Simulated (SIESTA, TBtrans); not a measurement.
# 9 atomic layers of GaSb(001), Sb-terminated, between Mo(100) leads (relaxed at zero bias, lead layers held): electron transport, part 3 of 3

A study of how the conductance of 9 atomic layers of GaSb(001), Sb-terminated, between Mo(100) leads (relaxed at zero bias, lead layers held) changes with the level of theory. The current runs along the third cell vector; the first and last atoms are layers of the leads.

SIESTA 5.4.2 and TBtrans 5.4.2; PBE, numerical atomic orbitals (DZP), PseudoDojo norm-conserving files converted to PSML; other levels are named step by step (the session's first sound run).

So far, conductance (G₀): step 5 (transmission at zero bias, case PBE, DZP, periodic) 0.205. Also open channels of the lead: step 5 3.32.

**7. T(E) at 0 V, case basis SZP**

This step: PBE, numerical atomic orbitals (SZP), PseudoDojo norm-conserving files converted to PSML; Hamiltonian of the periodic cell between leads' self-energies (TBtrans 5.4.2).

TBT.fdf

```
TS.Voltage 0 eV
TBT.HS DEV.TSHS
%block TBT.k
  12 0 0 0.0
  0 12 0 0.0
  0 0 1 0.0
%endblock TBT.k
%block TBT.Contour.line
  from -1.02 eV to 1.02 eV
  delta 0.04 eV
  method mid-rule
%endblock TBT.Contour.line
TBT.T.Bulk true
TBT.DOS.Gf true
TBT.T.Eig 0
TBT.Elecs.Eta 0.0001 eV
%include DEV.fdf
```

The run is started by

```
> OMP_NUM_THREADS=1 mpirun -n 4 tbtrans TBT.fdf > szp.tbt0.out
```

The log of the run:

```text
[set-up: chosen lines alone; mixer, timer, moment and ruler lines and repeats of a warning are left out throughout]
                           *  WELCOME TO TBtrans  *
reinit: Reading from file TBT.fdf
reinit: System Label: DEV
tbt: Number of transport k-points = 74
tbt: Electronic temperature (reference)             =  300.0000 K
tbt: No applied bias
tbt:           >> Electrodes <<
tbt: >> Left
tbt:   Chemical shift                               =    0.000000 eV
tbt:   Electronic temperature                       =  300.000000 K
[...]
Overlap          :  S(85,5207)|@R=2 = -0.528E-11
 Right principal cell is extending out with 128 elements:
    Atom 1 connects with atom 7
    Orbital 7 connects with orbital 85
    Hamiltonian value: |H(7,7885)|@R=-2 =  0.431E-06 eV
    Overlap          :  S(7,7885)|@R=-2 = -0.528E-11
Region (19): [A]-device
  [ 9 -- 27 ]
  [ 1 -- 8 ]
  [ 9 -- 14 ]
  [ 28 -- 35 ]
  [ 21 -- 27 ]
Region (4): [TRI] device region
tbt: [memory] sum of electrode and sparse: 11.284 MB
tbt: Estimated file size of DEV.TBT.nc: 6.732 MB
[...]
Currents (ensure entire Fermi function window):
Left -> Right, V [V] / I [A]:  0.00000     V /  0.00000     A
Left -> Right, V [V] / P [W]:  0.00000     V /  0.00000     W
```

Run time: 2.1 min. Hardware: 4 MPI ranks of Arm Neoverse V1, shared host; peak memory 0.25 GiB.

Numbers from this step:

- transmission at the Fermi level: 0.2220
- conductance: 0.2068 G₀
- conductance per area: 8.02e13 S/m²

One spin. Transmission against energy, zero at the Fermi level:

```
energy (eV)  transmission
     -1.000         0.155
     -0.880        0.0894
     -0.760        0.0561
     -0.640        0.0778
     -0.520         0.106
     -0.400         0.117
     -0.280         0.202
     -0.160         0.217
     -0.080         0.229
     -0.040         0.224
      0.000         0.222
      0.040         0.187
      0.160         0.137
      0.200         0.175
      0.280         0.120
      0.400         0.187
      0.520         0.227
      0.640         0.209
      0.760         0.238
      0.880         0.371
      1.000         0.382
```

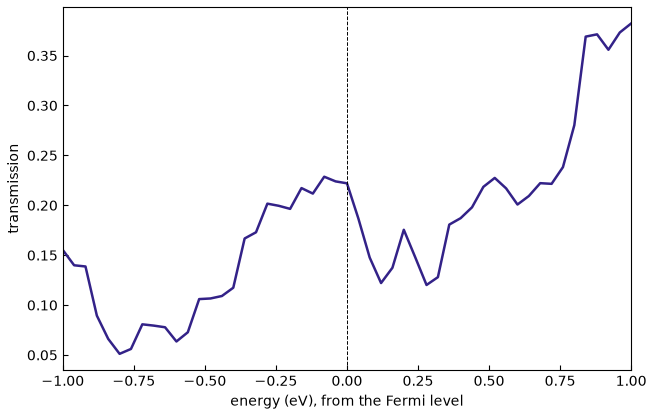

Transmission against energy.

The conductance is 0.207 G0, 0.84 % over that of the case PBE, DZP, periodic. Per area that is a resistance of 0.0125 Ω µm², or 11.7 fΩ m² once the contact resistance of the lead's 3.314 channels (thermal mean) is taken off.

**8. The ladder of levels**

This step: transmission of one junction over levels of basis, functional and code, with cost (SIESTA post-processed).

The levels are set side by side. They share one geometry, unless a row names other leads, so they differ by the settings that each row names.

Times from shared hosts. Ladder, by row:

```
             level  program  T at E_F, sum over listed spins  conductance (G0)  r.m.s. of T(E) from the first row  core-minutes, all zero-bias steps
PBE, DZP, periodic  TBtrans                            0.221            0.2051                                  0                              54.88
         basis SZP  TBtrans                            0.222            0.2068                            0.01254                              23.28
```

1e-10 stands for smaller values and for energies where a level's lead has no channel. Transmission against energy, zero at the Fermi level:

```
energy (eV)  PBE, DZP, periodic  basis SZP
     -1.000               0.172      0.155
     -0.840              0.0885     0.0661
     -0.720              0.0956     0.0807
     -0.680              0.0856     0.0794
     -0.520              0.0972      0.106
     -0.400               0.119      0.117
     -0.240               0.201      0.199
     -0.160               0.227      0.217
     -0.080               0.223      0.229
      0.000               0.221      0.222
      0.080               0.140      0.148
      0.200               0.186      0.175
      0.240               0.153      0.148
      0.400               0.201      0.187
      0.520               0.229      0.227
      0.680               0.238      0.222
      0.840               0.359      0.369
      1.000               0.385      0.382
```

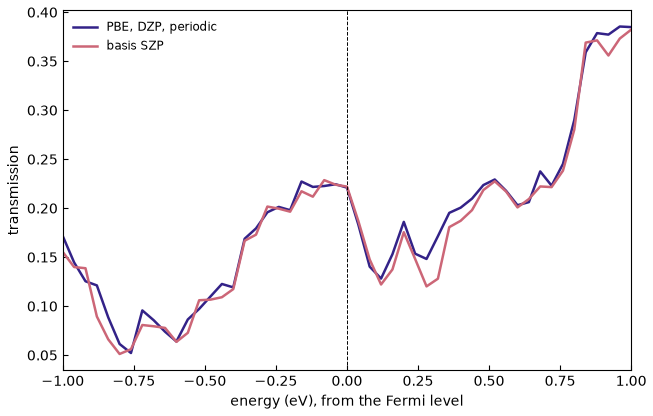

Transmission against energy.

**9. Outcome**

```
conductance, PBE, DZP, periodic                                                      : 0.205 G₀
conductance, basis SZP                                                               : 0.207 G₀
largest force component left on a free atom in the relaxation shown, at its settings : 0.0895 eV/Å
```

**Reading.** The conductance is 0.205 G0 by PBE, DZP, periodic and spans 0.205 (PBE, DZP, periodic) to 0.207 G0 (basis SZP) over the 2 levels of the ladder counted here; side tests aren't counted. So the choice hardly matters here. In the case PBE, DZP, periodic the junction passes 6.2 % of what the lead's channels allow. Among rungs that give a conductance the cost spans 23 to 55 core-minutes on shared hosts, where costs within about 30 % count as alike and the number of cycles enters too; among the ladder's rungs the cheapest within 10 % of the conductance by PBE, DZP, periodic is basis SZP, a match at the Fermi level that need not hold over the whole curve. In the case PBE, DZP, periodic T(E) doesn't run one way near the Fermi level; it lies from 0.14 to 0.22 within 0.08 eV. The transverse mesh and the energy step were not refined, so the conductance is not shown to be converged. The barrier is strained to the lead's lattice, with one termination and registry; semilocal functionals give it too small a gap. Of the session's 8 records, 1 is not shown: repeated electrode runs and relaxations, cycles of the same form as earlier ones, some side tests of settings, or summaries that rest on unsound runs.

[Logs are printed without paths, hosts, clocks, repeated set-up lines and the standing remarks that a program may print on its own settings, such as how far it seeks lower states.]

[Hosts, paths, dates, database ids (printed as entryN), source tags and the programs' standing remarks are cut or masked in the printed files.]

[The hand estimate by Mott's formula is printed only where it lies within 25 % of the full integral.]
